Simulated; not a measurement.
# How many bands does the GW gap of Te2Mo (2H monolayer) need?, part 2 of 2

How do accuracy and time trade against each other in G0W0 on Te2Mo (2H monolayer)?

G0W0 on PBE, plane waves, PAW. Known limits of the many-body steps: not at the basis limit; coarse mesh for a sheet; no spin-orbit coupling.

So far. Step 4 (871 empty bands, screening to 110 eV): Against the run with 9×9×1 mesh, 405 empty bands, screening to 66 eV, the gap moves by +0.006 eV.

### Step 5. 1601 empty bands, screening to 165 eV

Contents of input.yaml:

```yaml
crystal:
  lattice:
    - [3.5551949043, 0.0, 0.0]
    - [-1.7775974521, 3.0788891025, 0.0]
    - [0.0, 0.0, 30.4]
  atoms:
    - { symbol: Mo, position: [0.3333333333, 0.6666666667, 0.5] }
    - { symbol: Te, position: [0.6666666667, 0.3333333333, 0.5594649961] }
    - { symbol: Te, position: [0.6666666667, 0.3333333333, 0.4405350039] }
  periodic: [true, true, false]
kpoints:
  mp_grid: { grid: [9, 9, 1] }
hamiltonian:
  xc: pbe
  pseudopotentials: { kind: paw, paw: { folder: "./paw" } }
scf:
  occupations: { method: fixed }
gw:
  n_empty_bands: 1601
  ecut_chi: 165.0
  qp_bands: [v2, c2]
  qp_kpoints: band_edges
  screening: { model: contour_deformation }
```

On the command line:

```
$ dft run input.yaml --threads 3 --pin off --max-ram 92160MiB --backend cuda --events-out ev --progress --plain --runs-dir out --devices 1 --max-vram 13GiB
```

Numbers of over 12 decimals in the logs are rounded to 6 here.

Log:

```text
GPUs: using 1 of 1 available (devices: 1).
[...]
GPU FFT provider: cuFFT
GPU libraries: cuBLAS 13.8.2, cuFFT 12.4.0, cuSOLVER 12.3.4
Crystal: 3 atoms, lattice volume = 332.760 Å³
Basis set: ecut = 420 eV, 6407 PW (Γ)
Bands: 28, of which v1, the nominal top of the filled ones, is band 23 counted from 1 (22 counted from 0)
Symmetry: 12 space group operations
[...]
k-points: 12 of 81 (time reversal used)
[...]
1    25     -2.3878   -12.3021    -4.1068   -16.5387  0.6740    -2.2565    -2.2581  root
[...]
11    22     -6.5917   -18.2949     1.6596   -16.1484  0.6785    -7.0948    -7.0785  root
    11    23     -4.8689   -18.2106    -0.0794   -18.1092  0.6822    -5.0506    -5.0496  root
    11    24     -3.7915   -15.3758    -3.8602   -19.5789  0.6747    -3.4441    -3.4487  root
    11    25     -2.9885   -12.8840    -3.9851   -17.1974  0.7034    -2.6557    -2.6602  root
[key lines of the parts left out:]
SCF converged after 10 iterations
Free energy (F): -18916.956360 eV
Fermi energy:    -4.868881 eV
```

It took 6 min on 1 × NVIDIA H100 80GB HBM3 (shared by 6 runs) with 3 threads of AMD EPYC 7R13 (Zen 3), shared host; peak memory 9.7 GiB.

This step gave:

```yaml
bands_summed: 1624
plane_waves_in_the_screening_matrix: 1623
g0w0_gap_on_the_mesh: 1.601 eV
k_of_the_valence_top: 0.3333, 0.3333, 0
k_of_the_conduction_bottom: 0.3333, 0.3333, 0
starting_gap_on_the_mesh: 1.077 eV
least_direct_g0w0_gap_on_the_computed_points: 1.601 eV
```

Against the run with 9×9×1 mesh, 871 empty bands, screening to 110 eV, the gap moves by −0.002 eV.

### Step 6. Changing the k mesh: 6×6×1 mesh, 405 empty bands, screening to 66 eV

A second mesh at equal bands and cutoff isolates the sampling error. Bands and cutoff differ from the step before, so it is read against an earlier run that matches them.

input.yaml, as its differences from that of step 5:

```diff
@@ -11,3 +11,3 @@
 kpoints:
-  mp_grid: { grid: [9, 9, 1] }
+  mp_grid: { grid: [6, 6, 1] }
 hamiltonian:
@@ -18,4 +18,4 @@
 gw:
-  n_empty_bands: 1601
-  ecut_chi: 165.0
+  n_empty_bands: 405
+  ecut_chi: 66.0
   qp_bands: [v2, c2]
```

Log:

```text
GPUs: using 1 of 1 available (devices: 1).
[...]
GPU FFT provider: cuFFT
GPU libraries: cuBLAS 13.8.2, cuFFT 12.4.0, cuSOLVER 12.3.4
Crystal: 3 atoms, lattice volume = 332.760 Å³
Basis set: ecut = 420 eV, 6407 PW (Γ)
Bands: 28, of which v1, the nominal top of the filled ones, is band 23 counted from 1 (22 counted from 0)
Symmetry: 12 space group operations
[...]
k-points: 7 of 36 (time reversal used)
[...]
1    25     -2.7116   -13.1600    -3.6881   -17.4275  0.7074    -2.1119    -2.1322  root
[...]
6    22     -6.5922   -18.2858     1.9783   -16.1489  0.6768    -6.7523    -6.7508  root
     6    23     -4.8685   -18.2859     0.2991   -18.1093  0.6847    -4.7466    -4.7461  root
     6    24     -3.7930   -15.2986    -3.6490   -19.5793  0.6796    -3.1391    -3.1614  root
     6    25     -2.9893   -12.8837    -3.7425   -17.1973  0.7030    -2.3992    -2.4182  root
[key lines of the parts left out:]
SCF converged after 10 iterations
Free energy (F): -18916.954653 eV
Fermi energy:    -4.868548 eV
```

Wall time 37 s (1 × NVIDIA H100 80GB HBM3 (shared by 6 runs) with 3 threads); peak memory 1.7 GiB.

Numbers from this step:

```
bands summed                                 : 428
plane waves in the screening matrix          : 419
G0W0 gap on the mesh                         : 1.585 eV
k of the valence top                         : 0.3333, 0.3333, 0
k of the conduction bottom                   : 0.3333, 0.3333, 0
starting gap on the mesh                     : 1.076 eV
least direct G0W0 gap on the computed points : 1.585 eV
```

Against the run with 9×9×1 mesh, 405 empty bands, screening to 66 eV, the gap moves by −0.012 eV.

### Step 7. Changing the k mesh: 3×3×1 mesh, 405 empty bands, screening to 66 eV

input.yaml, as its differences from that of step 6:

```diff
@@ -11,3 +11,3 @@
 kpoints:
-  mp_grid: { grid: [6, 6, 1] }
+  mp_grid: { grid: [3, 3, 1] }
 hamiltonian:
```

Log:

```text
GPUs: using 1 of 1 available (devices: 1).
[...]
GPU FFT provider: cuFFT
GPU libraries: cuBLAS 13.8.2, cuFFT 12.4.0, cuSOLVER 12.3.4
Crystal: 3 atoms, lattice volume = 332.760 Å³
Basis set: ecut = 420 eV, 6407 PW (Γ)
Bands: 28, of which v1, the nominal top of the filled ones, is band 23 counted from 1 (22 counted from 0)
Symmetry: 12 space group operations
[...]
k-points: 3 of 9 (time reversal used)
[...]
1    24     -3.3073   -13.5244    -4.0117   -17.9736  0.6504    -2.8495    -2.8698  root
     1    25     -3.0335   -14.3780    -3.8188   -18.6669  0.6508    -2.5381    -2.5634  root
     2    22     -6.5548   -18.1796     2.0579   -16.0814  0.6476    -6.5951    -6.5949  root
     2    23     -4.7155   -18.6523     0.8002   -18.0232  0.6492    -4.5464    -4.5444  root
     2    24     -3.6860   -14.6593    -4.3449   -19.5532  0.6417    -3.1026    -3.1371  root
     2    25     -2.9270   -12.8996    -3.8679   -17.1887  0.6679    -2.4879    -2.5059  root
[key lines of the parts left out:]
SCF converged after 11 iterations
Free energy (F): -18917.071116 eV
Fermi energy:    -4.715518 eV
```

Elapsed: 25 s, on 1 × NVIDIA H100 80GB HBM3 (shared by 6 runs) with 3 threads; peak memory 1.3 GiB.

This step gave:

```yaml
bands_summed: 428
plane_waves_in_the_screening_matrix: 419
g0w0_gap_on_the_mesh: 1.407 eV
k_of_the_valence_top: 0.3333, 0.3333, 0
k_of_the_conduction_bottom: 0.3333, 0.3333, 0
starting_gap_on_the_mesh: 1.029 eV
least_direct_g0w0_gap_on_the_computed_points: 1.407 eV
```

Against the run with 6×6×1 mesh, 405 empty bands, screening to 66 eV, the gap moves by −0.18 eV, while the start moved by −0.05 eV.

### Step 8. Changing the k mesh: 12×12×1 mesh, 405 empty bands, screening to 66 eV

input.yaml, as its differences from that of step 7:

```diff
@@ -11,3 +11,3 @@
 kpoints:
-  mp_grid: { grid: [3, 3, 1] }
+  mp_grid: { grid: [12, 12, 1] }
 hamiltonian:
```

Log:

```text
GPUs: using 1 of 1 available (devices: 1).
[...]
GPU FFT provider: cuFFT
GPU libraries: cuBLAS 13.8.2, cuFFT 12.4.0, cuSOLVER 12.3.4
Crystal: 3 atoms, lattice volume = 332.760 Å³
Basis set: ecut = 420 eV, 6407 PW (Γ)
Bands: 28, of which v1, the nominal top of the filled ones, is band 23 counted from 1 (22 counted from 0)
Symmetry: 12 space group operations
[...]
k-points: 19 of 144 (time reversal used)
[...]
1    25     -2.0991   -12.3122    -3.8760   -16.6271  0.6658    -1.6534    -1.6603  root
[...]
18    22     -6.5916   -18.2966     1.9722   -16.1485  0.6808    -6.7695    -6.7675  root
    18    23     -4.8689   -18.1915     0.2029   -18.1093  0.6895    -4.7487    -4.7482  root
    18    24     -3.7915   -15.3964    -3.5423   -19.5790  0.6846    -3.1333    -3.1512  root
    18    25     -2.9884   -12.8837    -3.7181   -17.1974  0.7075    -2.3760    -2.3929  root
[key lines of the parts left out:]
SCF converged after 10 iterations
Free energy (F): -18916.956351 eV
Fermi energy:    -4.868926 eV
```

The job ended after 3.5 min (1 × NVIDIA H100 80GB HBM3 (shared by 6 runs) with 3 threads; peak memory 2.8 GiB; 5.6 min of CPU time).

This step gave:

* bands summed: 428
* plane waves in the screening matrix: 419
* G0W0 gap on the mesh: 1.597 eV
* k of the valence top: 0.3333, 0.3333, 0
* k of the conduction bottom: 0.3333, 0.3333, 0
* starting gap on the mesh: 1.077 eV
* least direct G0W0 gap on the computed points: 1.597 eV

Against the run with 3×3×1 mesh, 405 empty bands, screening to 66 eV, the gap moves by +0.19 eV, while the start moved by +0.05 eV.

### Step 9. Convergence and cost

Times are wall times on 1 × NVIDIA H100 80GB HBM3 (shared by 6 runs) with 3 threads of AMD EPYC 7R13 (Zen 3), shared host. The host was busy with other work, so they are no guide to cost.

| mesh | files | frequency | bands summed | cutoff (eV) | start (eV) | G0W0 (eV) | time | host memory (GiB) |
| --- | --- | --- | --- | --- | --- | --- | --- | --- |
| 9×9×1 | default PAW | contour deformation | 166 | 33 | 1.077 | 1.579 | 39 s | 1.4 |
| 9×9×1 | default PAW | contour deformation | 428 | 66 | 1.077 | 1.597 | 81 s | 2.2 |
| 9×9×1 | default PAW | contour deformation | 894 | 110 | 1.077 | 1.603 | 2.5 min | 4.2 |
| 9×9×1 | default PAW | contour deformation | 1624 | 165 | 1.077 | 1.601 | 6 min | 9.7 |
| 6×6×1 | default PAW | contour deformation | 428 | 66 | 1.076 | 1.585 | 37 s | 1.7 |
| 3×3×1 | default PAW | contour deformation | 428 | 66 | 1.029 | 1.407 | 25 s | 1.3 |
| 12×12×1 | default PAW | contour deformation | 428 | 66 | 1.077 | 1.597 | 3.5 min | 2.8 |

How the two edges are built up, in eV (the quasiparticle level is the starting level plus Σx plus Σc less Vxc):

| run | edge | start | Σx | Σc | Vxc | Z | QP |
| --- | --- | --- | --- | --- | --- | --- | --- |
| 166 bands | valence top | -4.87 | -18.21 | 0.59 | -18.11 | 0.70 | -4.38 |
| 166 bands | conduction bottom | -3.79 | -15.38 | -3.21 | -19.58 | 0.69 | -2.80 |
| 428 bands | valence top | -4.87 | -18.21 | 0.22 | -18.11 | 0.69 | -4.75 |
| 428 bands | conduction bottom | -3.79 | -15.38 | -3.56 | -19.58 | 0.68 | -3.15 |
| 894 bands | valence top | -4.87 | -18.21 | 0.03 | -18.11 | 0.68 | -4.94 |
| 894 bands | conduction bottom | -3.79 | -15.38 | -3.75 | -19.58 | 0.68 | -3.34 |
| 1624 bands | valence top | -4.87 | -18.21 | -0.08 | -18.11 | 0.68 | -5.05 |
| 1624 bands | conduction bottom | -3.79 | -15.38 | -3.86 | -19.58 | 0.67 | -3.45 |

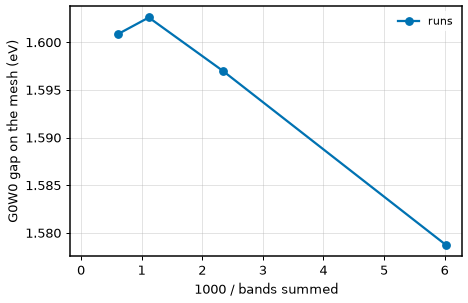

The gap against one over the number of bands.

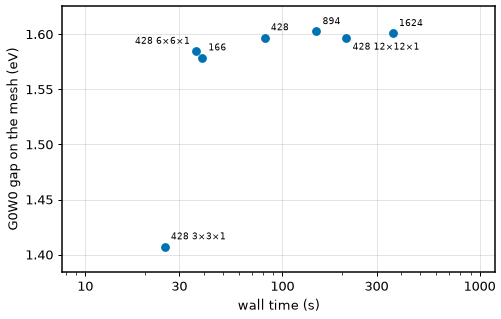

Result against wall time.

### Step 10. Results

```yaml
166_bands_33_ev: 1.579 eV
428_bands_66_ev: 1.597 eV
894_bands_110_ev: 1.603 eV
1624_bands_165_ev: 1.601 eV
mesh_and_start: 9×9×1, PBE
```

What this shows: From 166 to 1624 bands the gap moves by +0.02 eV while the time grows 9.3-fold. Σc changes by −0.67 eV at the valence top and −0.65 eV at the conduction bottom, so the levels themselves move more than the gap between them. The gap turns back along the series, so no limit is drawn from it. On the 6×6×1 mesh in place of 9×9×1 the gap differs by −0.01 eV, of which −0.002 eV is already in the start. On the 3×3×1 mesh in place of 9×9×1 the gap differs by −0.19 eV, of which −0.05 eV is already in the start. On the 12×12×1 mesh in place of 9×9×1 the gap differs by +0.00 eV, of which +0.0001 eV is already in the start. The mesh in the plane is coarse for a sheet; gap and any exciton binding can still move on denser ones. The many-body steps are scalar-relativistic: spin-orbit coupling is not in them.

[Paths, hosts, dates, memory and timing lines, banners, echoed tables and standing remarks are left out of the program output.]

[Logs are printed without paths, hosts, clocks, repeated set-up lines and the standing remarks that a program may print on its own settings, such as how far it seeks lower states.]

[Runs of the session that timed out or met a known fault of the program may be left out.]

[Cells called generated may have been cut or substituted from an entry of the Crystallography Open Database or the Materials Project.]

[Hosts, paths, dates, database ids (printed as entryN), source tags and the programs' standing remarks are cut or masked in the printed files.]
